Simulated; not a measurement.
# WCl2: a trial structure relaxed, part 2 of 2

Where does this trial cell of WCl2 go when cell and atoms are let free?

DFT PBE, scalar-relativistic, plane waves, PAW. Earlier steps stand in the parts before.

## (4) Another rough relaxation

The end of the coarse run is made exact in the group found at a tolerance of 0.06 Å and reduced to its primitive cell.

The input, input.yaml:

```yaml
crystal:
  lattice:
    - [4.7700787107, 0.0, 0.0]
    - [-2.3850393553, 4.1310093415, 0.0]
    - [0.0, 0.0, 2.968691799]
  atoms:
    - { symbol: W, position: [0.0, 0.0, 0.0], spin: 2.36 }
    - { symbol: Cl, position: [0.3333333333, 0.6666666667, 0.5] }
    - { symbol: Cl, position: [0.6666666667, 0.3333333333, 0.5] }
basis:
  ecutwfc: 420
kpoints:
  mp_grid: { grid: [6, 6, 6] }
hamiltonian:
  xc: pbe
scf:
  occupations: { method: gaussian, width: 0.1 }
  lower_state_search: "off"
output:
  forces: true
  stress: true
  eigenvalues: true
  populations: true
magnetization:
  spin_polarized: true
relax:
  adjacent_minimum: "off"
  f_tol: 0.04
  max_steps: 70
  cell: { stress_tol: 0.4 }
```

Started as:

```bash
$ dft run input.yaml --threads 1 --pin off --max-ram 2560MiB --backend cpu --events-out ev --progress --plain --runs-dir out
```

Log, shortened:

```text
[...]
relax step   4: F+E_penalty+E_count = -12539.32832118 eV  Δ(F+E_penalty+E_count) = -4.427e-5 eV  max|allowed force component| = 3.331e-16 eV/Å  Δτ_max = 0.0000 Å  P = +0.006 GPa  Ω = 58.886 Å³  stress off target by 2.36e-2 GPa  SCF on the basis re-selected at this cell (its energy is not [...]
SCF converged after 3 iterations
Magnetization: 2.9786 μB (15.4893 up, 12.5107 down)
Absolute magnetization: 3.0447 μB (∫|ρ↑−ρ↓|, with the PAW one-centre terms)
Spin contamination: 0.0685 ħ² per cell (⟨S²⟩ above its minimum at these occupations)
Per-site moments (μB) at R_I (Å): [(2.3479362674567295, 1.2226508679092287), (-0.004362140085804187, 1.140682401933035), (-0.004362140085804126, 1.140682401933035)]
Free energy (F): -12539.328321 eV
[...]
E sigma→0 (E₀):  -12539.318445 eV
Entropy (-TS):   -0.019752 eV (-6.584 meV/atom)
Fermi energy:    10.378760 eV
[...]
--- Relaxed structure (3 steps of the walk, 3 accepted, 1 SCFs on fresh bases) ---
  F+E_penalty+E_count = -12539.32832118 eV   max|allowed force component| = 3.331e-16 eV/Å   (the final SCF, on the basis selected at the relaxed cell)
  cell:  # Å, volume = 58.8860 Å³
    - [4.789623940479322, -2.8985845326448904e-11, 0.0]
    - [-2.3948119702145583, 4.147936007043712, 0.0]
    - [0.0, 0.0, 2.9640021040223727]
  atoms:
    - { symbol: W, position: [1.349991480653762e-34, -4.403122060372951e-35, 0.0] }
    - { symbol: Cl, position: [0.3333333333333333, 0.6666666666666666, 0.4999999999999999] }
    - { symbol: Cl, position: [0.6666666666666666, 0.33333333333333326, 0.4999999999999999] }
--- Löwdin populations: 3 sites ---
  site symbol       q [e]    m [muB]
     0      W     13.2595     2.9477
     1     Cl      7.2831    -0.0109
     2     Cl      7.2831    -0.0109
  spilling = 0.006222 (of n_electrons = 28.000000)
```

Run time: 9 s. Hardware: 1 thread of Intel Xeon 6975P-C (Granite Rapids), shared host; peak memory 0.4 GiB.

Per atom:

| atom | moment in the atom's sphere (μB) | Löwdin electrons |
| --- | --- | --- |
| W1 | 2.35 | 13.26 |
| Cl2 | 0.00 | 7.28 |
| Cl3 | 0.00 | 7.28 |

The Löwdin counts miss 0.17 of the 28 electrons, which the atomic orbitals do not span, so they are no charges.

## (5) Relaxation on the finer mesh

The end of the coarse run is made exact in the group found at a tolerance of 0.06 Å and reduced to its primitive cell.

The input, input.yaml:

```yaml
crystal:
  lattice:
    - [4.7896239405, 0.0, 0.0]
    - [-2.3948119702, 4.147936007, 0.0]
    - [0.0, 0.0, 2.964002104]
  atoms:
    - { symbol: W, position: [0.0, 0.0, 0.0], spin: 2.58 }
    - { symbol: Cl, position: [0.3333333333, 0.6666666667, 0.5] }
    - { symbol: Cl, position: [0.6666666667, 0.3333333333, 0.5] }
basis:
  ecutwfc: 420
kpoints:
  mp_grid: { grid: [12, 12, 16] }
hamiltonian:
  xc: pbe
scf:
  occupations: { method: gaussian, width: 0.1 }
output:
  forces: true
  stress: true
  eigenvalues: true
  populations: true
  write_density: true
  write_potential: true
  elf: true
  volumetric_format: npy
magnetization:
  spin_polarized: true
relax:
  adjacent_minimum: "off"
  f_tol: 0.01
  max_steps: 80
  cell: { stress_tol: 0.05 }
```

Started as:

```bash
$ dft run input.yaml --threads 1 --pin off --max-ram 2560MiB --backend cpu --events-out ev --progress --plain --runs-dir out
```

Log, shortened:

```text
Warning: RAYON_NUM_THREADS=1 ignored (pool sized by the plan → 1); use --threads N
[...]
Pseudopotentials: kind: paw
Pseudopotential: W, paw, valence charge 14, recommended cutoff 420 eV (normal), W.paw
Pseudopotential: Cl, paw, valence charge 7, recommended cutoff 420 eV (normal), Cl.paw
Functional definition: PBE
[...]
Crystal: 3 atoms, lattice volume = 58.886 Å³
Basis set: ecut = 420 eV, 1137 PW (Γ), exchange–correlation on 72×72×40 points (8 copies of the dense FFT grid, shifted against one another)
Bands: 20, of which v1, the nominal top of the filled ones, is band 14 counted from 1 (13 counted from 0)
Symmetry: 24 space group operations
Space group: P6/mmm (ITA 191), of the structure as read, at distance tolerance 3.9e-5 Å
Magnetic group: BNS 191.233 (UNI 1463), of the structure as read, at distance tolerance 3.9e-5 Å
k-points: 171 of 2304
[...]
Starting moments: Σ|m| = 2.58 μB on 1 of 3 sites
[...]
--- Relaxed structure (3 steps of the walk, 2 accepted, 1 SCFs on fresh bases) ---
  F+E_penalty+E_count = -12539.34355623 eV   max|allowed force component| = 1.234e-16 eV/Å   (the final SCF, on the basis selected at the relaxed cell)
  cell:  # Å, volume = 58.6103 Å³
    - [4.7920640907444465, -2.888223543563403e-11, 0.0]
    - [-2.3960320453472104, 4.150049239162309, 0.0]
    - [0.0, 0.0, 2.9471205722011224]
  atoms:
    - { symbol: W, position: [2.448046052312436e-35, -1.8056516659676221e-35, 0.0] }
    - { symbol: Cl, position: [0.33333333333333337, 0.6666666666666666, 0.4999999999999999] }
    - { symbol: Cl, position: [0.6666666666666665, 0.3333333333333333, 0.4999999999999999] }
--- Löwdin populations: 3 sites ---
  site symbol       q [e]    m [muB]
     0      W     13.2682     2.7813
     1     Cl      7.2797    -0.0040
     2     Cl      7.2797    -0.0040
  spilling = 0.006155 (of n_electrons = 28.000000)
```

Wall time 52 s (1 thread of Intel Xeon 6975P-C (Granite Rapids), shared host); peak memory 0.64 GiB.

Relaxation path:

```
step  E - E(step 1) (eV/cell)  largest force component (eV/Å)  pressure (GPa)  volume (Å³)
   1                   0.0000                          0.0000           -0.30        58.89
   2                   0.0002                          0.0000            0.17        58.41
   3                  -0.0012                          0.0000           -0.02        58.61
   4                  -0.0012                          0.0000           -0.02        58.61
```

Step 1 is the start. Step 4 repeats the geometry before it on a plane-wave basis chosen anew for that cell, so its energy need not be comparable with the rows above. Step 2 was tried and not accepted.

|  | before | after | change |
| --- | --- | --- | --- |
| a (Å) | 4.790 | 4.792 | +0.1 % |
| b (Å) | 4.790 | 4.792 | +0.1 % |
| c (Å) | 2.964 | 2.947 | -0.6 % |
| volume (Å³/atom) | 19.63 | 19.54 | -0.5 % |
| shortest distance (Å) | 2.765 | 2.767 | +0.1 % |
| space group (0.01 Å) | P6/mmm | P6/mmm | same |

Forces and stress were held to the start's 24 operations: a distortion of lower symmetry was not tested.

Site by site:

| atom | moment in the atom's sphere (μB) | Löwdin electrons |
| --- | --- | --- |
| W1 | 2.21 | 13.27 |
| Cl2 | 0.00 | 7.28 |
| Cl3 | 0.00 | 7.28 |

The Löwdin counts miss 0.17 of the 28 electrons, which the atomic orbitals do not span, so they are no charges.

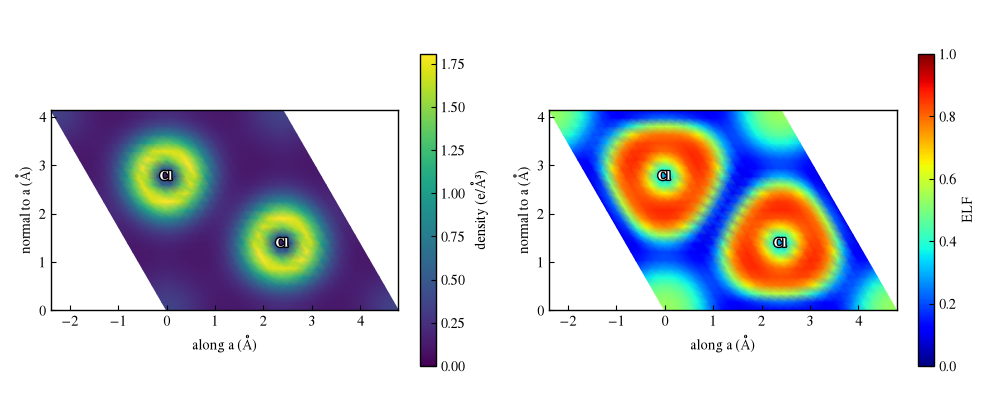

Density (left) and ELF (right) in a lattice plane of the grid's cell (edges 4.79 and 4.79 Å, at 0.500 of the third edge), which holds Cl. Only atoms in the plane are labelled. Both are smooth fields of the valence electrons: close to the nuclei they are not physical.

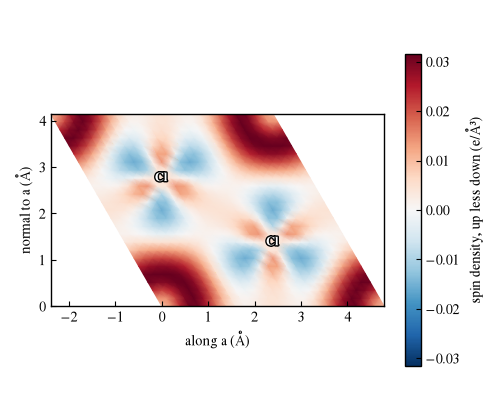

Spin density in a lattice plane of the grid's cell (edges 4.79 and 4.79 Å, at 0.500 of the third edge), which holds Cl.

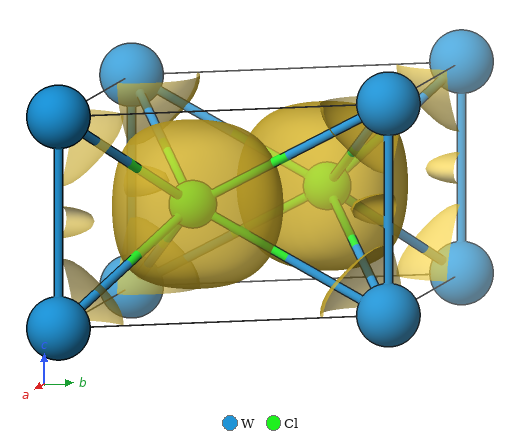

Surface of ELF = 0.48, drawn in one cell.

Outside the cores ELF peaks at 0.88 in the shell around Cl, 0.8 Å from Cl; 0.54 on the W–W line, 1.4 Å from W.

## (6) Summary of results

This closing draws on all 2 parts. Changes of volume or cell count from the first structure of part 1.

| quantity | value |
| --- | --- |
| symmetry at the end (tolerance 0.05 Å) | space group P6/mmm (No. 191) |
| conventional cell | a = 4.792 Å, b = 4.792 Å, c = 2.947 Å, α = 90.00°, β = 90.00°, γ = 120.00° |
| volume | 19.54 Å³/atom |
| energy over the elements (uncorrected; H, N, O, F and Cl as molecules) | +1.46 eV/atom |
| gap on the mesh | none (metal) |
| total moment | 2.82 μB/cell |

What this shows: The space group P6/mmm (No. 191) is kept, and the volume per atom shrinks by 21.6 % from the first guess. With a positive formation energy it can't be a ground state. No finished test with a distortion of lower symmetry is shown, so the end may be a saddle point. Spin-orbit coupling is left out for W. Other magnetic orders were not searched.
